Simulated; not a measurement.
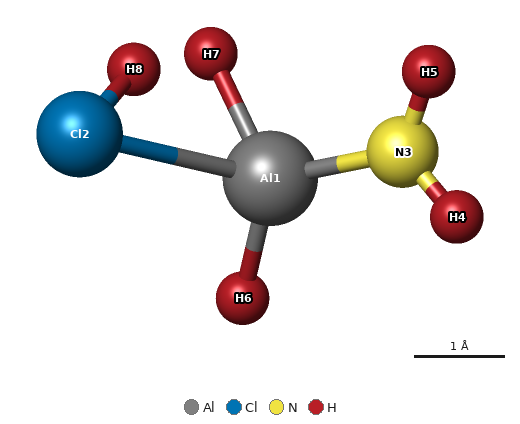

**Figure 1.** The starting structure (ball-and-stick view, seen at a tilt; atoms are numbered from 1 in the order of the input). Sticks mark near contacts.

## AlNH₅Cl: molecular dynamics (part 1 of 5)

The run: molecular dynamics of AlNH₅Cl. Method and program: RKS B3LYP-D4/def2-SVP.

It belongs to a series of runs on one base structure; here: dynamics from the highest image of the converged band. Figures and captions count atoms from 1; the log counts them from 0 in places.

**Input**
```yaml
crystal:
  periodic: [false, false, false]
  atoms:
    - { symbol: Al, position_ang: [0.041485, 0.385229, -0.15688] }
    - { symbol: Cl, position_ang: [0.125155, 0.140149, 2.404322] }
    - { symbol: "N", position_ang: [1.592088, 0.031938, -0.938592] }
    - { symbol: H, position_ang: [1.778945, -0.801912, -1.487831] }
    - { symbol: H, position_ang: [2.454978, 0.547625, -0.7946] }
    - { symbol: H, position_ang: [-1.319583, -0.280279, -0.569033] }
    - { symbol: H, position_ang: [-0.013651, 1.916256, 0.497901] }
    - { symbol: H, position_ang: [0.050083, 1.326095, 1.579712] }
basis:
  gaussian: { orbitals: def2-SVP }
hamiltonian:
  xc: b3lyp
  dispersion: d4
md:
  timestep: 0.5
  n_steps: 200
  ensemble: nve
  temperature: 100.0
  initial_velocities: maxwell_boltzmann
  seed: 4745
```

Launch command:
```bash
dft run input.yaml --threads 1 --pin off --max-ram 2048MiB --backend cpu --events-out ev --progress --plain --runs-dir out
```

**Output**
```
Engine: dft, aarch64-unknown-linux-gnu
Functional definition: B3LYP
  parameter a0 = 0.2
  parameter ax = 0.72
  parameter ac = 0.81
  exchange = (1 - a0 - ax)*slater_x + ax*b88_x + a0*exact_x
  correlation = (1 - ac)*vwn_rpa_c + ac*lyp_c
774 factors; integrals over basis functions are off by at most 4.0e-4 eV
mean field evaluation 1: about -20678.5985 eV, gradient 5.8e1 eV
mean field evaluation 2: about -20656.5324 eV, gradient 1.0e2 eV
mean field evaluation 4: about -20685.5486 eV, gradient 2.7e0 eV
mean field evaluation 8: about -20685.5752 eV, gradient 4.5e-2 eV
mean field -20685.57520053 eV, -760.1808674331 hartree, gradient 6.2e-5 eV, S^2 0.000000; 0 other end points of the search recorded, 0 dependent functions left out
the calculation of the forces begins
reference -20685.57544809 eV, -760.1808765305 hartree; 21, 21 occupied and 54, 54 virtual orbitals, 774 factors
md step     0: t =     0.00 fs  T =   100.0 K  F+E_penalty+E_count = -20685.78870219 eV  E_kin = 0.077556 eV  conserved = -20685.71114619 eV  (24 SCF iters)
these checks for a lower state are left out or cut short: starts, cluster_reference, orbital_swaps, neighbouring_geometries, increment
774 factors; integrals over basis functions are off by at most 4.0e-4 eV
mean field evaluation 16: about -20685.5624 eV, gradient 5.3e-1 eV
mean field -20685.57320734 eV, -760.1807941846 hartree, gradient 8.0e-6 eV, S^2 0.000000; 0 other end points of the search recorded, 0 dependent functions left out
the calculation of the forces begins
reference -20685.57345510 eV, -760.1808032896 hartree; 21, 21 occupied and 54, 54 virtual orbitals, 774 factors
md step     1: t =     0.50 fs  T =    97.3 K  F+E_penalty+E_count = -20685.78659298 eV  E_kin = 0.075496 eV  conserved = -20685.71109702 eV  (24 SCF iters)
[... from here on the SCF iterations and repeated set-up lines of each step are left out, up to the last step ...]
md step     2: t =     1.00 fs  T =    90.3 K  F+E_penalty+E_count = -20685.78098340 eV  E_kin = 0.069995 eV  conserved = -20685.71098810 eV  (23 SCF iters)
md step     3: t =     1.50 fs  T =    80.8 K  F+E_penalty+E_count = -20685.77354569 eV  E_kin = 0.062682 eV  conserved = -20685.71086350 eV  (23 SCF iters)
md step     4: t =     2.00 fs  T =    71.5 K  F+E_penalty+E_count = -20685.76621212 eV  E_kin = 0.055443 eV  conserved = -20685.71076870 eV  (23 SCF iters)
md step     5: t =     2.50 fs  T =    64.1 K  F+E_penalty+E_count = -20685.76046251 eV  E_kin = 0.049729 eV  conserved = -20685.71073354 eV  (23 SCF iters)
md step     6: t =     3.00 fs  T =    59.4 K  F+E_penalty+E_count = -20685.75684894 eV  E_kin = 0.046086 eV  conserved = -20685.71076334 eV  (23 SCF iters)
md step     7: t =     3.50 fs  T =    56.8 K  F+E_penalty+E_count = -20685.75491120 eV  E_kin = 0.044073 eV  conserved = -20685.71083789 eV  (23 SCF iters)
md step     8: t =     4.00 fs  T =    54.9 K  F+E_penalty+E_count = -20685.75349618 eV  E_kin = 0.042577 eV  conserved = -20685.71091918 eV  (23 SCF iters)
md step     9: t =     4.50 fs  T =    52.1 K  F+E_penalty+E_count = -20685.75135451 eV  E_kin = 0.040389 eV  conserved = -20685.71096586 eV  (23 SCF iters)
md step    10: t =     5.00 fs  T =    47.5 K  F+E_penalty+E_count = -20685.74778710 eV  E_kin = 0.036837 eV  conserved = -20685.71094983 eV  (23 SCF iters)
md step    11: t =     5.50 fs  T =    41.5 K  F+E_penalty+E_count = -20685.74307462 eV  E_kin = 0.032203 eV  conserved = -20685.71087116 eV  (23 SCF iters)
md step    12: t =     6.00 fs  T =    35.7 K  F+E_penalty+E_count = -20685.73846084 eV  E_kin = 0.027697 eV  conserved = -20685.71076363 eV  (23 SCF iters)
md step    13: t =     6.50 fs  T =    32.2 K  F+E_penalty+E_count = -20685.73561820 eV  E_kin = 0.024936 eV  conserved = -20685.71068267 eV  (23 SCF iters)
md step    14: t =     7.00 fs  T =    32.4 K  F+E_penalty+E_count = -20685.73579336 eV  E_kin = 0.025117 eV  conserved = -20685.71067642 eV  (23 SCF iters)
md step    15: t =     7.50 fs  T =    36.5 K  F+E_penalty+E_count = -20685.73907612 eV  E_kin = 0.028320 eV  conserved = -20685.71075569 eV  (23 SCF iters)
md step    16: t =     8.00 fs  T =    43.0 K  F+E_penalty+E_count = -20685.74423806 eV  E_kin = 0.033352 eV  conserved = -20685.71088558 eV  (23 SCF iters)
md step    17: t =     8.50 fs  T =    49.3 K  F+E_penalty+E_count = -20685.74926572 eV  E_kin = 0.038260 eV  conserved = -20685.71100557 eV  (23 SCF iters)
md step    18: t =     9.00 fs  T =    53.2 K  F+E_penalty+E_count = -20685.75228726 eV  E_kin = 0.041224 eV  conserved = -20685.71106339 eV  (23 SCF iters)
md step    19: t =     9.50 fs  T =    53.3 K  F+E_penalty+E_count = -20685.75238272 eV  E_kin = 0.041343 eV  conserved = -20685.71104000 eV  (23 SCF iters)
md step    20: t =    10.00 fs  T =    50.2 K  F+E_penalty+E_count = -20685.74989440 eV  E_kin = 0.038941 eV  conserved = -20685.71095332 eV  (26 SCF iters)
md step    21: t =    10.50 fs  T =    45.5 K  F+E_penalty+E_count = -20685.74616297 eV  E_kin = 0.035318 eV  conserved = -20685.71084475 eV  (23 SCF iters)
md step    22: t =    11.00 fs  T =    41.4 K  F+E_penalty+E_count = -20685.74288310 eV  E_kin = 0.032123 eV  conserved = -20685.71076025 eV  (22 SCF iters)
md step    23: t =    11.50 fs  T =    39.5 K  F+E_penalty+E_count = -20685.74138598 eV  E_kin = 0.030655 eV  conserved = -20685.71073138 eV  (23 SCF iters)
md step    24: t =    12.00 fs  T =    40.5 K  F+E_penalty+E_count = -20685.74213922 eV  E_kin = 0.031374 eV  conserved = -20685.71076536 eV  (21 SCF iters)
md step    25: t =    12.50 fs  T =    43.6 K  F+E_penalty+E_count = -20685.74463014 eV  E_kin = 0.033786 eV  conserved = -20685.71084410 eV  (23 SCF iters)
md step    26: t =    13.00 fs  T =    47.3 K  F+E_penalty+E_count = -20685.74764679 eV  E_kin = 0.036714 eV  conserved = -20685.71093241 eV  (23 SCF iters)
md step    27: t =    13.50 fs  T =    50.1 K  F+E_penalty+E_count = -20685.74983242 eV  E_kin = 0.038842 eV  conserved = -20685.71099071 eV  (23 SCF iters)
md step    28: t =    14.00 fs  T =    50.7 K  F+E_penalty+E_count = -20685.75030684 eV  E_kin = 0.039317 eV  conserved = -20685.71098986 eV  (23 SCF iters)
md step    29: t =    14.50 fs  T =    49.2 K  F+E_penalty+E_count = -20685.74911647 eV  E_kin = 0.038192 eV  conserved = -20685.71092473 eV  (23 SCF iters)
md step    30: t =    15.00 fs  T =    47.0 K  F+E_penalty+E_count = -20685.74730037 eV  E_kin = 0.036479 eV  conserved = -20685.71082150 eV  (23 SCF iters)
md step    31: t =    15.50 fs  T =    46.1 K  F+E_penalty+E_count = -20685.74647165 eV  E_kin = 0.035742 eV  conserved = -20685.71073006 eV  (23 SCF iters)
md step    32: t =    16.00 fs  T =    48.1 K  F+E_penalty+E_count = -20685.74803996 eV  E_kin = 0.037339 eV  conserved = -20685.71070113 eV  (22 SCF iters)
md step    33: t =    16.50 fs  T =    53.8 K  F+E_penalty+E_count = -20685.75244300 eV  E_kin = 0.041688 eV  conserved = -20685.71075527 eV  (22 SCF iters)
md step    34: t =    17.00 fs  T =    61.8 K  F+E_penalty+E_count = -20685.75883656 eV  E_kin = 0.047968 eV  conserved = -20685.71086900 eV  (22 SCF iters)
md step    35: t =    17.50 fs  T =    70.2 K  F+E_penalty+E_count = -20685.76545314 eV  E_kin = 0.054465 eV  conserved = -20685.71098776 eV  (23 SCF iters)
md step    36: t =    18.00 fs  T =    76.6 K  F+E_penalty+E_count = -20685.77043537 eV  E_kin = 0.059378 eV  conserved = -20685.71105731 eV  (22 SCF iters)
md step    37: t =    18.50 fs  T =    79.5 K  F+E_penalty+E_count = -20685.77267429 eV  E_kin = 0.061623 eV  conserved = -20685.71105116 eV  (23 SCF iters)
md step    38: t =    19.00 fs  T =    79.0 K  F+E_penalty+E_count = -20685.77222952 eV  E_kin = 0.061250 eV  conserved = -20685.71097965 eV  (23 SCF iters)
md step    39: t =    19.50 fs  T =    76.5 K  F+E_penalty+E_count = -20685.77018291 eV  E_kin = 0.059303 eV  conserved = -20685.71087990 eV  (23 SCF iters)
md step    40: t =    20.00 fs  T =    73.8 K  F+E_penalty+E_count = -20685.76806782 eV  E_kin = 0.057271 eV  conserved = -20685.71079673 eV  (23 SCF iters)
md step    41: t =    20.50 fs  T =    72.7 K  F+E_penalty+E_count = -20685.76717092 eV  E_kin = 0.056407 eV  conserved = -20685.71076351 eV  (23 SCF iters)
md step    42: t =    21.00 fs  T =    73.8 K  F+E_penalty+E_count = -20685.76800571 eV  E_kin = 0.057215 eV  conserved = -20685.71079073 eV  (23 SCF iters)
md step    43: t =    21.50 fs  T =    76.4 K  F+E_penalty+E_count = -20685.77014314 eV  E_kin = 0.059279 eV  conserved = -20685.71086448 eV  (26 SCF iters)
md step    44: t =    22.00 fs  T =    79.3 K  F+E_penalty+E_count = -20685.77242867 eV  E_kin = 0.061476 eV  conserved = -20685.71095300 eV  (23 SCF iters)
md step    45: t =    22.50 fs  T =    80.5 K  F+E_penalty+E_count = -20685.77348137 eV  E_kin = 0.062463 eV  conserved = -20685.71101865 eV  (23 SCF iters)
md step    46: t =    23.00 fs  T =    79.0 K  F+E_penalty+E_count = -20685.77228908 eV  E_kin = 0.061258 eV  conserved = -20685.71103061 eV  (23 SCF iters)
md step    47: t =    23.50 fs  T =    74.4 K  F+E_penalty+E_count = -20685.76868940 eV  E_kin = 0.057712 eV  conserved = -20685.71097759 eV  (23 SCF iters)
md step    48: t =    24.00 fs  T =    67.9 K  F+E_penalty+E_count = -20685.76353471 eV  E_kin = 0.052658 eV  conserved = -20685.71087658 eV  (23 SCF iters)
md step    49: t =    24.50 fs  T =    61.4 K  F+E_penalty+E_count = -20685.75841351 eV  E_kin = 0.047643 eV  conserved = -20685.71077061 eV  (23 SCF iters)
md step    50: t =    25.00 fs  T =    57.1 K  F+E_penalty+E_count = -20685.75497512 eV  E_kin = 0.044264 eV  conserved = -20685.71071078 eV  (23 SCF iters)
md step    51: t =    25.50 fs  T =    56.0 K  F+E_penalty+E_count = -20685.75414538 eV  E_kin = 0.043418 eV  conserved = -20685.71072778 eV  (22 SCF iters)
md step    52: t =    26.00 fs  T =    57.8 K  F+E_penalty+E_count = -20685.75566395 eV  E_kin = 0.044853 eV  conserved = -20685.71081125 eV  (22 SCF iters)
md step    53: t =    26.50 fs  T =    61.0 K  F+E_penalty+E_count = -20685.75824407 eV  E_kin = 0.047329 eV  conserved = -20685.71091471 eV  (23 SCF iters)
md step    54: t =    27.00 fs  T =    63.6 K  F+E_penalty+E_count = -20685.76028345 eV  E_kin = 0.049301 eV  conserved = -20685.71098269 eV  (23 SCF iters)
md step    55: t =    27.50 fs  T =    64.1 K  F+E_penalty+E_count = -20685.76071723 eV  E_kin = 0.049736 eV  conserved = -20685.71098096 eV  (23 SCF iters)
md step    56: t =    28.00 fs  T =    62.7 K  F+E_penalty+E_count = -20685.75954770 eV  E_kin = 0.048635 eV  conserved = -20685.71091293 eV  (23 SCF iters)
md step    57: t =    28.50 fs  T =    60.6 K  F+E_penalty+E_count = -20685.75780638 eV  E_kin = 0.046993 eV  conserved = -20685.71081337 eV  (23 SCF iters)
md step    58: t =    29.00 fs  T =    59.7 K  F+E_penalty+E_count = -20685.75702566 eV  E_kin = 0.046296 eV  conserved = -20685.71072949 eV  (23 SCF iters)
md step    59: t =    29.50 fs  T =    61.6 K  F+E_penalty+E_count = -20685.75850863 eV  E_kin = 0.047809 eV  conserved = -20685.71069940 eV  (23 SCF iters)
md step    60: t =    30.00 fs  T =    67.0 K  F+E_penalty+E_count = -20685.76273228 eV  E_kin = 0.051995 eV  conserved = -20685.71073749 eV  (23 SCF iters)
md step    61: t =    30.50 fs  T =    75.2 K  F+E_penalty+E_count = -20685.76911621 eV  E_kin = 0.058285 eV  conserved = -20685.71083128 eV  (23 SCF iters)
md step    62: t =    31.00 fs  T =    84.2 K  F+E_penalty+E_count = -20685.77621427 eV  E_kin = 0.065266 eV  conserved = -20685.71094792 eV  (23 SCF iters)
md step    63: t =    31.50 fs  T =    91.8 K  F+E_penalty+E_count = -20685.78222950 eV  E_kin = 0.071183 eV  conserved = -20685.71104629 eV  (23 SCF iters)
md step    64: t =    32.00 fs  T =    96.2 K  F+E_penalty+E_count = -20685.78566208 eV  E_kin = 0.074572 eV  conserved = -20685.71109017 eV  (23 SCF iters)
md step    65: t =    32.50 fs  T =    96.5 K  F+E_penalty+E_count = -20685.78587568 eV  E_kin = 0.074815 eV  conserved = -20685.71106052 eV  (23 SCF iters)
md step    66: t =    33.00 fs  T =    93.4 K  F+E_penalty+E_count = -20685.78338215 eV  E_kin = 0.072416 eV  conserved = -20685.71096617 eV  (27 SCF iters)
md step    67: t =    33.50 fs  T =    88.8 K  F+E_penalty+E_count = -20685.77969322 eV  E_kin = 0.068849 eV  conserved = -20685.71084430 eV  (23 SCF iters)
md step    68: t =    34.00 fs  T =    85.1 K  F+E_penalty+E_count = -20685.77673153 eV  E_kin = 0.065984 eV  conserved = -20685.71074731 eV  (23 SCF iters)
md step    69: t =    34.50 fs  T =    84.2 K  F+E_penalty+E_count = -20685.77601356 eV  E_kin = 0.065296 eV  conserved = -20685.71071805 eV  (23 SCF iters)
md step    70: t =    35.00 fs  T =    86.7 K  F+E_penalty+E_count = -20685.77800060 eV  E_kin = 0.067237 eV  conserved = -20685.71076402 eV  (22 SCF iters)
md step    71: t =    35.50 fs  T =    91.7 K  F+E_penalty+E_count = -20685.78198844 eV  E_kin = 0.071135 eV  conserved = -20685.71085300 eV  (23 SCF iters)
md step    72: t =    36.00 fs  T =    97.6 K  F+E_penalty+E_count = -20685.78660024 eV  E_kin = 0.075667 eV  conserved = -20685.71093307 eV  (23 SCF iters)
md step    73: t =    36.50 fs  T =   102.7 K  F+E_penalty+E_count = -20685.79058169 eV  E_kin = 0.079619 eV  conserved = -20685.71096318 eV  (23 SCF iters)
md step    74: t =    37.00 fs  T =   106.4 K  F+E_penalty+E_count = -20685.79343855 eV  E_kin = 0.082505 eV  conserved = -20685.71093339 eV  (23 SCF iters)
md step    75: t =    37.50 fs  T =   109.3 K  F+E_penalty+E_count = -20685.79559903 eV  E_kin = 0.084733 eV  conserved = -20685.71086626 eV  (23 SCF iters)
md step    76: t =    38.00 fs  T =   112.5 K  F+E_penalty+E_count = -20685.79807675 eV  E_kin = 0.087275 eV  conserved = -20685.71080130 eV  (23 SCF iters)
md step    77: t =    38.50 fs  T =   117.4 K  F+E_penalty+E_count = -20685.80186371 eV  E_kin = 0.091089 eV  conserved = -20685.71077425 eV  (23 SCF iters)
md step    78: t =    39.00 fs  T =   124.5 K  F+E_penalty+E_count = -20685.80737223 eV  E_kin = 0.096571 eV  conserved = -20685.71080144 eV  (23 SCF iters)
md step    79: t =    39.50 fs  T =   133.2 K  F+E_penalty+E_count = -20685.81417331 eV  E_kin = 0.103298 eV  conserved = -20685.71087506 eV  (23 SCF iters)
md step    80: t =    40.00 fs  T =   142.0 K  F+E_penalty+E_count = -20685.82111291 eV  E_kin = 0.110144 eV  conserved = -20685.71096881 eV  (23 SCF iters)
md step    81: t =    40.50 fs  T =   149.2 K  F+E_penalty+E_count = -20685.82672513 eV  E_kin = 0.115677 eV  conserved = -20685.71104833 eV  (23 SCF iters)
md step    82: t =    41.00 fs  T =   153.0 K  F+E_penalty+E_count = -20685.82977433 eV  E_kin = 0.118691 eV  conserved = -20685.71108297 eV  (23 SCF iters)
md step    83: t =    41.50 fs  T =   153.0 K  F+E_penalty+E_count = -20685.82973984 eV  E_kin = 0.118684 eV  conserved = -20685.71105562 eV  (23 SCF iters)
md step    84: t =    42.00 fs  T =   149.7 K  F+E_penalty+E_count = -20685.82707787 eV  E_kin = 0.116107 eV  conserved = -20685.71097132 eV  (23 SCF iters)
md step    85: t =    42.50 fs  T =   144.8 K  F+E_penalty+E_count = -20685.82312930 eV  E_kin = 0.112269 eV  conserved = -20685.71086028 eV  (23 SCF iters)
md step    86: t =    43.00 fs  T =   140.4 K  F+E_penalty+E_count = -20685.81963613 eV  E_kin = 0.108866 eV  conserved = -20685.71076978 eV  (23 SCF iters)
md step    87: t =    43.50 fs  T =   138.3 K  F+E_penalty+E_count = -20685.81800735 eV  E_kin = 0.107265 eV  conserved = -20685.71074195 eV  (23 SCF iters)
md step    88: t =    44.00 fs  T =   139.1 K  F+E_penalty+E_count = -20685.81867469 eV  E_kin = 0.107885 eV  conserved = -20685.71078959 eV  (23 SCF iters)
md step    89: t =    44.50 fs  T =   141.9 K  F+E_penalty+E_count = -20685.82091032 eV  E_kin = 0.110026 eV  conserved = -20685.71088436 eV  (23 SCF iters)
md step    90: t =    45.00 fs  T =   144.8 K  F+E_penalty+E_count = -20685.82325970 eV  E_kin = 0.112287 eV  conserved = -20685.71097260 eV  (26 SCF iters)
md step    91: t =    45.50 fs  T =   146.2 K  F+E_penalty+E_count = -20685.82436278 eV  E_kin = 0.113357 eV  conserved = -20685.71100567 eV  (23 SCF iters)
md step    92: t =    46.00 fs  T =   145.4 K  F+E_penalty+E_count = -20685.82370368 eV  E_kin = 0.112738 eV  conserved = -20685.71096582 eV  (23 SCF iters)
md step    93: t =    46.50 fs  T =   143.1 K  F+E_penalty+E_count = -20685.82189071 eV  E_kin = 0.111018 eV  conserved = -20685.71087305 eV  (23 SCF iters)
md step    94: t =    47.00 fs  T =   141.3 K  F+E_penalty+E_count = -20685.82035601 eV  E_kin = 0.109584 eV  conserved = -20685.71077207 eV  (23 SCF iters)
md step    95: t =    47.50 fs  T =   141.8 K  F+E_penalty+E_count = -20685.82066904 eV  E_kin = 0.109960 eV  conserved = -20685.71070902 eV  (23 SCF iters)
md step    96: t =    48.00 fs  T =   145.8 K  F+E_penalty+E_count = -20685.82381801 eV  E_kin = 0.113107 eV  conserved = -20685.71071149 eV  (23 SCF iters)
md step    97: t =    48.50 fs  T =   153.4 K  F+E_penalty+E_count = -20685.82977484 eV  E_kin = 0.118995 eV  conserved = -20685.71077938 eV  (23 SCF iters)
md step    98: t =    49.00 fs  T =   163.2 K  F+E_penalty+E_count = -20685.83748811 eV  E_kin = 0.126599 eV  conserved = -20685.71088883 eV  (23 SCF iters)
md step    99: t =    49.50 fs  T =   173.1 K  F+E_penalty+E_count = -20685.84525394 eV  E_kin = 0.134251 eV  conserved = -20685.71100270 eV  (22 SCF iters)
md step   100: t =    50.00 fs  T =   180.8 K  F+E_penalty+E_count = -20685.85129986 eV  E_kin = 0.140216 eV  conserved = -20685.71108355 eV  (23 SCF iters)
md step   101: t =    50.50 fs  T =   184.7 K  F+E_penalty+E_count = -20685.85438299 eV  E_kin = 0.143279 eV  conserved = -20685.71110351 eV  (22 SCF iters)
md step   102: t =    51.00 fs  T =   184.6 K  F+E_penalty+E_count = -20685.85422275 eV  E_kin = 0.143168 eV  conserved = -20685.71105485 eV  (24 SCF iters, 3 dispersion substeps)
md step   103: t =    51.50 fs  T =   181.4 K  F+E_penalty+E_count = -20685.85160682 eV  E_kin = 0.140650 eV  conserved = -20685.71095669 eV  (24 SCF iters, 3 dispersion substeps)
md step   104: t =    52.00 fs  T =   176.9 K  F+E_penalty+E_count = -20685.84808146 eV  E_kin = 0.137231 eV  conserved = -20685.71085061 eV  (24 SCF iters, 3 dispersion substeps)
md step   105: t =    52.50 fs  T =   173.4 K  F+E_penalty+E_count = -20685.84530220 eV  E_kin = 0.134520 eV  conserved = -20685.71078249 eV  (24 SCF iters, 3 dispersion substeps)
md step   106: t =    53.00 fs  T =   172.2 K  F+E_penalty+E_count = -20685.84433168 eV  E_kin = 0.133554 eV  conserved = -20685.71077749 eV  (23 SCF iters, 3 dispersion substeps)
md step   107: t =    53.50 fs  T =   173.3 K  F+E_penalty+E_count = -20685.84526498 eV  E_kin = 0.134442 eV  conserved = -20685.71082347 eV  (23 SCF iters, 3 dispersion substeps)
md step   108: t =    54.00 fs  T =   176.0 K  F+E_penalty+E_count = -20685.84741120 eV  E_kin = 0.136531 eV  conserved = -20685.71088043 eV  (23 SCF iters, 3 dispersion substeps)
md step   109: t =    54.50 fs  T =   179.2 K  F+E_penalty+E_count = -20685.84990263 eV  E_kin = 0.138996 eV  conserved = -20685.71090635 eV  (23 SCF iters, 3 dispersion substeps)
md step   110: t =    55.00 fs  T =   182.4 K  F+E_penalty+E_count = -20685.85233458 eV  E_kin = 0.141451 eV  conserved = -20685.71088379 eV  (23 SCF iters, 3 dispersion substeps)
md step   111: t =    55.50 fs  T =   185.9 K  F+E_penalty+E_count = -20685.85503642 eV  E_kin = 0.144208 eV  conserved = -20685.71082879 eV  (22 SCF iters, 3 dispersion substeps)
md step   112: t =    56.00 fs  T =   190.9 K  F+E_penalty+E_count = -20685.85883292 eV  E_kin = 0.148054 eV  conserved = -20685.71077919 eV  (22 SCF iters, 3 dispersion substeps)
```

Run time: the B3LYP-D4/def2-SVP dynamics run behind this (8 atoms in its input) took 8.8 min of wall time on one thread of Arm Neoverse V1, with a peak memory of 0.14 GiB. The host was shared with other jobs. The program was a development build.
